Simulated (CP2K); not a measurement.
# Core excitations of cyclopentenone at the O K edge

The O K edge of one free molecule of cyclopentenone (C₅H₆O), computed by linear-response time-dependent DFT in CP2K (PBE with 45 % exact exchange, aug-cc-pVDZ basis) at a relaxed geometry; the core level is corrected by the GW2X method. Each line is drawn as a Gaussian of 0.5 eV full width. The dashed line marks the ionisation threshold.

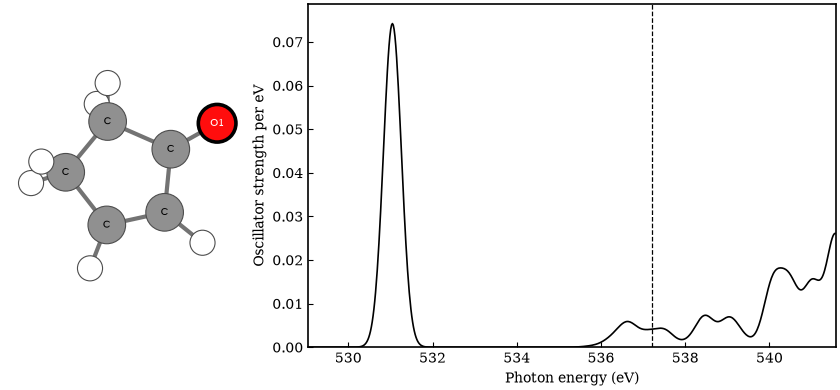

The first maximum lies at 531.0 eV, 6.2 eV below the threshold at 537.2 eV. Vibrations and relativity are left out; lines and thresholds can be off by up to about 3 eV. Lines above the threshold stand for a continuum and depend on the basis set.

Run time: 20 s on 2 threads of Arm Neoverse V2, shared host (CP2K, core-level spectrum, PBEh(45%), all-electron, C5H6O, 12 atoms, basis aug-cc-pVDZ).
